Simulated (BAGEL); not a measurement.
**UHF/3-21G (density fitting with qzvpp-jkfit) run of C3H4NO (SMILES [H]/N=C/[C]1CO1)**

Aim: the electronic atomisation energy of C3H4NO at UHF/3-21G (density fitting with qzvpp-jkfit), from 5 runs. 

The results are computed with BAGEL 1.2.2.

25 further runs of the same task are left out: 3 that didn't finish, 22 set aside as unsound or not needed.

## (1) Starting point

C3H4NO has 9 atoms, charge 0, and is taken as a doublet. As SMILES, `[H]/N=C/[C]1CO1`. The shape is that of a GFN2-xTB optimisation. This is one conformer, not always the lowest.

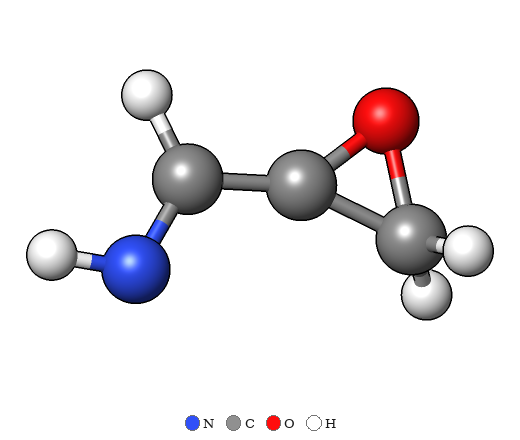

The structure, seen from a chosen angle (nitrogen blue, carbon grey, oxygen red, hydrogen white).

## (2) A single-point energy at UHF/3-21G (density fitting with qzvpp-jkfit)

File job.json:

```json
{ "bagel": [

{
  "title": "molecule",
  "basis": "3-21g",
  "df_basis": "qzvpp-jkfit",
  "angstrom": "true",
  "geometry": [
    { "atom": "N", "xyz": [   -0.455470,    1.749550,    0.671650 ] },
    { "atom": "C", "xyz": [    0.355360,    0.739710,    0.794560 ] },
    { "atom": "C", "xyz": [    0.217410,   -0.352280,   -0.017990 ] },
    { "atom": "C", "xyz": [   -0.370090,   -1.144100,   -1.061720 ] },
    { "atom": "O", "xyz": [    0.761130,   -1.544250,   -0.258440 ] },
    { "atom": "H", "xyz": [   -0.262680,    2.502770,    1.325250 ] },
    { "atom": "H", "xyz": [    1.175170,    0.681750,    1.520190 ] },
    { "atom": "H", "xyz": [   -1.280230,   -1.699970,   -0.875010 ] },
    { "atom": "H", "xyz": [   -0.140600,   -0.933180,   -2.098480 ] }
  ]
},
{
  "title": "uhf",
  "nopen": 1
},
{
  "title": "print",
  "file": "orbitals.molden",
  "orbitals": "true"
}

]}
```

Run with:

```console
$ BAGEL_NUM_THREADS=1 BAGEL job.json > job.out
```

Output:

```text
* using 1 threads per process

  ===============================================================
  ===============================================================

  *** Geometry ***

  { "atom" : "N", "xyz" : [     -0.860714,      3.306170,      1.269235 ] },
  { "atom" : "C", "xyz" : [      0.671533,      1.397849,      1.501501 ] },
  { "atom" : "C", "xyz" : [      0.410845,     -0.665713,     -0.033996 ] },
[... 5 lines of this table left out ...]
  { "atom" : "H", "xyz" : [     -0.265695,     -1.763455,     -3.965552 ] },

  Number of auxiliary basis functions:      451

  Since a DF basis is specified, we compute 2- and 3-index integrals:
    o Being stored without compression. Storage requirement is 0.010 GB

  Number of basis functions:       53
  Number of electrons      :       37

    * METHOD: MOLECULE                             0.14

  *** Open-shell HF ***

  === Nuclear Repulsion ===
   156.2045578134

      * DIIS with orbital gradients will be used.

  === UHF iteration (3-21g) ===
      0       -243.54575288          0.04773497           0.04
      1       -243.65669725          0.03175240           0.04
      2       -243.69333035          0.02058045           0.04
[... 19 lines of this table left out ...]
     22       -243.72776075          0.00000000           0.04
    * SCF iteration converged.

    * S^2 (UHF) is 0.9398

    * Permanent dipole moment:
           (    0.087205,    -0.304189,    -0.109801) a.u.

    * METHOD: UHF                                  1.05

    * METHOD: PRINT                                0.01

  ===============================================================
```

Run time: 1.3 s. Hardware: 1 thread of Arm Neoverse V1, shared host.

## (3) The C atom, same level

File input.json:

```json
{ "bagel" : [

{
  "title" : "molecule",
  "basis" : "3-21g",
  "df_basis" : "qzvpp-jkfit",
  "angstrom" : true,
  "geometry" : [
    { "atom" : "C", "xyz" : [       0.000000,       0.000000,       0.000000 ] }
  ]
},

{ "title" : "uhf", "nopen" : 2 },

{ "title" : "print", "file" : "orbitals.molden", "orbitals" : true }

]}
```

Run the same way, it converges to -37.48108 Eh (log not shown).

## (4) The H atom

File hf.json:

```json
{ "bagel": [

{
  "title": "molecule",
  "basis": "3-21g",
  "df_basis": "qzvpp-jkfit",
  "angstrom": "true",
  "geometry": [
    { "atom": "H", "xyz": [    0.000000,    0.000000,    0.000000 ] }
  ]
},
{ "title": "uhf", "nopen": 1 },
{ "title": "print", "file": "orbitals.molden", "orbitals": "true" }

]}
```

Run the same way, it converges to -0.49620 Eh (log not shown).

## (5) The N atom

File hf.json:

```json
{ "bagel": [

{
  "title": "molecule",
  "basis": "3-21g",
  "df_basis": "qzvpp-jkfit",
  "angstrom": true,
  "geometry": [
    { "atom": "N", "xyz": [       0.000000,       0.000000,       0.000000 ] }
  ]
},

{
  "title": "uhf",
  "nopen": 3
},

{
  "title": "print",
  "file": "orbitals.molden",
  "orbitals": true
}

]}
```

Run with:

```console
$ BAGEL_NUM_THREADS=1 BAGEL hf.json > hf.out
```

Output:

```text
* using 1 threads per process

  ===============================================================
  ===============================================================

  *** Geometry ***

  { "atom" : "N", "xyz" : [      0.000000,      0.000000,      0.000000 ] },

  Number of auxiliary basis functions:       77

  Since a DF basis is specified, we compute 2- and 3-index integrals:
    o Being stored without compression. Storage requirement is 0.000 GB

  Number of basis functions:        9
  Number of electrons      :        7

    * METHOD: MOLECULE                             0.01

  *** Open-shell HF ***

  === Nuclear Repulsion ===
     0.0000000000

      * DIIS with orbital gradients will be used.

  === UHF iteration (3-21g) ===
      0        -54.09288057          0.03452268           0.00
      1        -54.10426184          0.00972952           0.00
      2        -54.10523665          0.00283068           0.00
      3        -54.10535080          0.00016719           0.00
      4        -54.10535166          0.00001542           0.00
      5        -54.10535168          0.00000505           0.00
      6        -54.10535168          0.00000003           0.00
      7        -54.10535168          0.00000000           0.00
    * SCF iteration converged.

    * S^2 (UHF) is 3.7516

    * Permanent dipole moment:
           (   -0.000000,     0.000000,     0.000000) a.u.

    * METHOD: UHF                                  0.02

    * METHOD: PRINT                                0.00

  ===============================================================
```

It took 0.14 s on 1 thread of Arm Neoverse V1, shared host.

## (6) The O atom, same level

File job.json:

```json
{ "bagel" : [

{
  "title" : "molecule",
  "basis" : "3-21g",
  "df_basis" : "qzvpp-jkfit",
  "angstrom" : true,
  "geometry" : [
    { "atom" : "O", "xyz" : [    0.000000,    0.000000,    0.000000 ] }
  ]
},
{ "title" : "uhf", "nopen" : 2 },
{ "title" : "print", "file" : "orbitals.molden", "orbitals" : true }

]}
```

Run the same way, it converges to -74.39351 Eh (log not shown).

## (7) What came out

Level: UHF/3-21G (density fitting with qzvpp-jkfit).

| quantity | value |
| --- | --- |
| molecule: total energy | -243.72776 Eh |
| molecule: dipole moment | 0.85 D |
| molecule: ⟨S²⟩ | 0.940 |
| C atom: total energy | -37.48108 Eh |
| C atom: dipole moment | 0.00 D |
| C atom: ⟨S²⟩ | 2.001 |
| H atom: total energy | -0.49620 Eh |
| H atom: dipole moment | 0.00 D |
| H atom: ⟨S²⟩ | 0.750 |
| N atom: total energy | -54.10535 Eh |
| N atom: dipole moment | 0.00 D |
| N atom: ⟨S²⟩ | 3.752 |
| O atom: total energy | -74.39351 Eh |
| O atom: dipole moment | 0.00 D |
| O atom: ⟨S²⟩ | 2.001 |
| electronic atomisation energy | 21.793 eV |

In words: Taking the molecule apart into free atoms costs 21.79 eV (2103 kJ/mol), before zero-point energy and without spin-orbit coupling. Hartree–Fock lacks the correlation of the bonding pairs, which as a rule makes this value much too low; in minimal bases other errors can mask that. The basis has no polarisation functions, which makes bonds too weak. ⟨S²⟩ (molecule) is 0.94 where a pure doublet has 0.75: the reference is spin-contaminated.
